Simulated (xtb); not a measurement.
## C2H11Ge2N: frequency calculation (part 1 of 2)

C2H11Ge2N, computed with GFN1-xTB (xtb 6.7.1).

The geometry was optimised with GFN1-xTB.

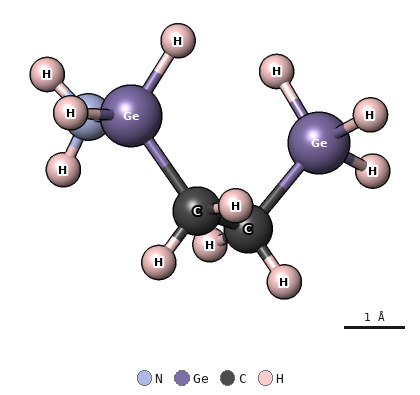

**Figure 1.** The structure (ball-and-stick view, seen at a tilt). Sticks mark near contacts.

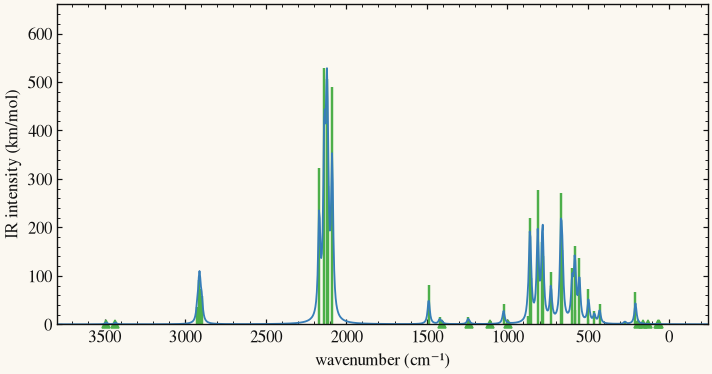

**Figure 2.** Harmonic infrared spectrum, unscaled: sticks (degenerate modes added up, dark ones marked on the axis) with a Lorentzian envelope of 16 cm⁻¹ full width, scaled to the tallest stick. 42 modes from 62 to 3490 cm⁻¹, none imaginary. The strongest line is at 2136 cm⁻¹ (528 km/mol).

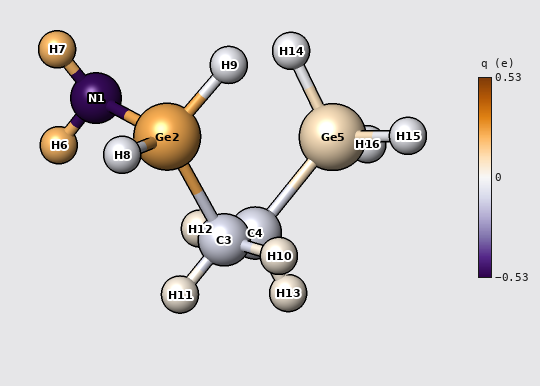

**Figure 3.** Mulliken charges, as the colour of each atom (ball-and-stick view, seen at a tilt; atoms are numbered from 1 in the order of the input). By element: N −0.50, Ge +0.09 to +0.23, C −0.11 to −0.10 and H −0.05 to +0.21 e.

The input that produced these results follows, with the program's output.

**Input (geom.xyz)**
```
16
start
N     -0.880090    -2.002255    -0.466952
Ge     0.756580    -1.227730    -0.837494
C      0.431154     0.693318    -1.046774
C     -0.528833     1.295351    -0.009574
Ge    -0.019832     1.025353     1.859917
H     -1.598415    -1.714335    -1.115168
H     -0.864571    -3.011125    -0.455135
H      1.442149    -1.789555    -2.042330
H      1.638068    -1.540146     0.333377
H      1.387736     1.232119    -1.011223
H      0.027530     0.880158    -2.052308
H     -1.539801     0.889390    -0.158008
H     -0.617936     2.376838    -0.192899
H     -0.088268    -0.400236     2.307443
H      1.376174     1.487708     2.130746
H     -0.921635     1.805148     2.756393
```

**File xcontrol**
```
$symmetry
   desy=0.3
$end
```

Run as:
```bash
xtb geom.xyz --gfn 1 -u 0 --hess -I xcontrol > xtb.out
```

**Output**
```
* xtb version 6.7.1
   ID    Z sym.   atoms
    1    7 N      1
    2   32 Ge     2, 5
    3    6 C      3, 4
    4    1 H      6-16

           -------------------------------------------------
          |                Calculation Setup                |
           -------------------------------------------------

          program call               : xtb geom.xyz --gfn 1 -u 0 --hess -I xcontrol
          coordinate file            : geom.xyz
          omp threads                :                     1

           -------------------------------------------------
          |                 G F N 1 - x T B                 |
           -------------------------------------------------

      * Hamiltonian:
        H0-scaling (s, p, d)           1.850000    2.250000    2.000000
        zeta-weighting                 0.000000
      * Dispersion:
        s8                             2.400000
        a1                             0.630000
        a2                             5.000000
        s9                             0.000000
      * Repulsion:
        kExp                           1.500000
        rExp                           1.000000
      * Coulomb:
        alpha                          2.000000
        third order                    atomic
        anisotropic                    false
      * Halogen bond correction:
        rad-scale                      1.300000
        damping                        0.440000

          ...................................................
          :                      SETUP                      :
          :.................................................:
          :  # basis functions                  54          :
          :  # atomic orbitals                  52          :
          :  # shells                           34          :
          :  # electrons                        32          :
          :  # halogen bonds                     0          :
          :  max. iterations                   250          :
          :  Hamiltonian                  GFN1-xTB          :
          :  restarted?                      false          :
          :  GBSA solvation                  false          :
          :  PC potential                    false          :
          :  electronic temp.          300.0000000     K    :
          :  accuracy                    1.0000000          :
          :  -> integral cutoff          0.2500000E+02      :
          :  -> integral neglect         0.1000000E-07      :
          :  -> SCF convergence          0.1000000E-05 Eh   :
          :  -> wf. convergence          0.2000000E-04 e    :
          :  Broyden damping             0.4000000          :
          :  net charge                          0          :
          :  unpaired electrons                  0          :
          ...................................................

 iter      E             dE          RMSdq      gap      omega  full diag
   1    -16.6719935 -0.166720E+02  0.630E+00    5.67       0.0  T
   2    -16.7868397 -0.114846E+00  0.365E+00    3.88       1.0  T
   3    -16.7236701  0.631697E-01  0.252E+00    6.58       1.0  T
   4    -16.8422406 -0.118571E+00  0.442E-01    5.41       1.0  T
   5    -16.8388634  0.337726E-02  0.372E-01    4.94       1.0  T
   6    -16.8466479 -0.778455E-02  0.589E-02    5.07       1.0  T
   7    -16.8466475  0.378635E-06  0.273E-02    5.09       1.0  T
   8    -16.8466542 -0.672246E-05  0.638E-03    5.07       3.9  T
   9    -16.8466549 -0.651488E-06  0.158E-03    5.07      15.8  T
  10    -16.8466549 -0.277217E-07  0.729E-04    5.07      34.3  T
  11    -16.8466549 -0.526815E-08  0.353E-04    5.07      70.8  T
  12    -16.8466549 -0.350430E-08  0.441E-05    5.07     567.0  T
  13    -16.8466549 -0.455564E-10  0.733E-06    5.07    3412.6  T

   *** convergence criteria satisfied after 13 iterations ***

         #    Occupation            Energy/Eh            Energy/eV
      -------------------------------------------------------------
         1        2.0000           -0.7470703             -20.3288
       ...           ...                  ...                  ...
        10        2.0000           -0.4915436             -13.3756
        11        2.0000           -0.4776759             -12.9982
        12        2.0000           -0.4743595             -12.9080
        13        2.0000           -0.4708062             -12.8113
        14        2.0000           -0.4552089             -12.3869
        15        2.0000           -0.4369029             -11.8887
        16        2.0000           -0.4278707             -11.6430 (HOMO)
        17                         -0.2415598              -6.5732 (LUMO)
        18                         -0.2322475              -6.3198
        19                         -0.2019618              -5.4957
        20                         -0.1929459              -5.2503
        21                         -0.1764350              -4.8010
       ...                                ...                  ...
        52                          0.6930225              18.8581
      -------------------------------------------------------------
                  HL-Gap            0.1863109 Eh            5.0698 eV
             Fermi-level           -0.3347152 Eh           -9.1081 eV

 SCC (total)                   0 d,  0 h,  0 min,  0.058 sec
 SCC setup                      ...        0 min,  0.000 sec (  0.395%)
 Dispersion                     ...        0 min,  0.000 sec (  0.265%)
 classical contributions        ...        0 min,  0.000 sec (  0.092%)
 integral evaluation            ...        0 min,  0.009 sec ( 15.662%)
 iterations                     ...        0 min,  0.026 sec ( 44.082%)
 molecular gradient             ...        0 min,  0.023 sec ( 38.706%)
 printout                       ...        0 min,  0.000 sec (  0.738%)

         :::::::::::::::::::::::::::::::::::::::::::::::::::::
         ::                     SUMMARY                     ::
         :::::::::::::::::::::::::::::::::::::::::::::::::::::
         :: total energy             -16.681165942825 Eh    ::
         :: gradient norm              0.000034184503 Eh/a0 ::
         :: HOMO-LUMO gap              5.069778283942 eV    ::
         ::.................................................::
         :: SCC energy               -16.846654936629 Eh    ::
         :: -> electrostatic           0.051698955650 Eh    ::
         :: repulsion energy           0.171895102031 Eh    ::
         :: dispersion energy         -0.006406108228 Eh    ::
         :: halogen bond corr.         0.000000000000 Eh    ::
         :: add. restraining           0.000000000000 Eh    ::
         :: total charge              -0.000000000000 e     ::
         :::::::::::::::::::::::::::::::::::::::::::::::::::::

           -------------------------------------------------
          |                Numerical Hessian                |
           -------------------------------------------------
step length          :   0.00500
SCC accuracy         :   0.30000
Hessian scale factor :   1.00000
frozen atoms in %    :   0.00000    0
RMS gradient         :   0.00003
estimated CPU  time      0.06 min

writing file <hessian>.

 projected vibrational frequencies (cm⁻¹)
eigval :       -0.00    -0.00    -0.00     0.00     0.00     0.00
eigval :       61.94    67.61   129.00   158.73   190.02   205.06
eigval :      270.56   427.48   460.12   496.52   553.15   579.27
eigval :      581.20   597.75   658.68   667.60   729.76   780.73
eigval :      782.66   811.75   856.06   860.93   874.48   998.03
eigval :     1023.50  1110.55  1236.03  1243.82  1405.71  1420.18
eigval :     1488.17  2087.39  2114.36  2121.01  2135.98  2167.85
eigval :     2896.80  2907.93  2913.22  2924.19  3432.01  3489.73
           -------------------------------------------------
          |                Property Printout                |
           -------------------------------------------------

    * Orbital Energies and Occupations

         #    Occupation            Energy/Eh            Energy/eV
      -------------------------------------------------------------
         1        2.0000           -0.7470702             -20.3288
       ...           ...                  ...                  ...
         4        2.0000           -0.6276789             -17.0800
         5        2.0000           -0.5935599             -16.1516
         6        2.0000           -0.5537856             -15.0693
         7        2.0000           -0.5404064             -14.7052
         8        2.0000           -0.5293108             -14.4033
         9        2.0000           -0.5034435             -13.6994
        10        2.0000           -0.4915435             -13.3756
        11        2.0000           -0.4776759             -12.9982
        12        2.0000           -0.4743595             -12.9080
        13        2.0000           -0.4708062             -12.8113
        14        2.0000           -0.4552088             -12.3869
        15        2.0000           -0.4369029             -11.8887
        16        2.0000           -0.4278705             -11.6430 (HOMO)
        17                         -0.2415598              -6.5732 (LUMO)
        18                         -0.2322475              -6.3198
        19                         -0.2019618              -5.4957
        20                         -0.1929460              -5.2503
        21                         -0.1764350              -4.8010
        22                         -0.1655469              -4.5048
        23                         -0.1618120              -4.4031
        24                         -0.1416131              -3.8535
        25                         -0.1239051              -3.3716
        26                         -0.1155126              -3.1433
        27                         -0.1029155              -2.8005
       ...                                ...                  ...
        52                          0.6930226              18.8581
      -------------------------------------------------------------
                  HL-Gap            0.1863107 Eh            5.0698 eV
             Fermi-level           -0.3347152 Eh           -9.1081 eV
```

Cost: the xtb run behind this (16 atoms in its input) took 4.2 s on one thread of Intel Xeon at 2.5 GHz (Skylake/Cascade Lake). The host was shared, so the time is rough.
